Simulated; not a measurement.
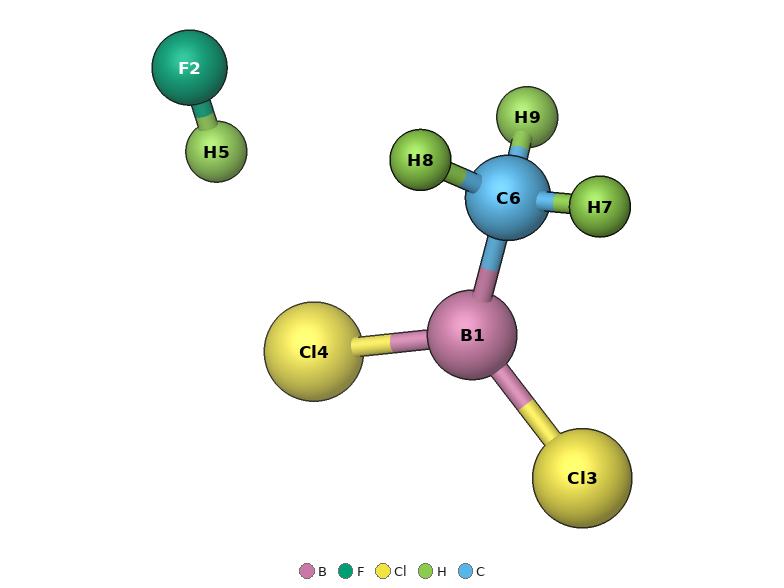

The computed structure is the end point of a PBE0-D4/def2-TZVP optimisation.

List the bonds and their lengths.

| bond | length (Å) |
| --- | --- |
| B1–Cl3 | 1.742 |
| B1–Cl4 | 1.771 |
| B1–C6 | 1.546 |
| F2–H5 | 0.929 |
| C6–H7 | 1.089 |
| C6–H8 | 1.093 |
| C6–H9 | 1.097 |

Run time: the PBE0-D4/def2-TZVP run behind this (9 atoms in its input) took 2.2 min (wall time) on 4 threads (processor not recorded). The program was a development build.
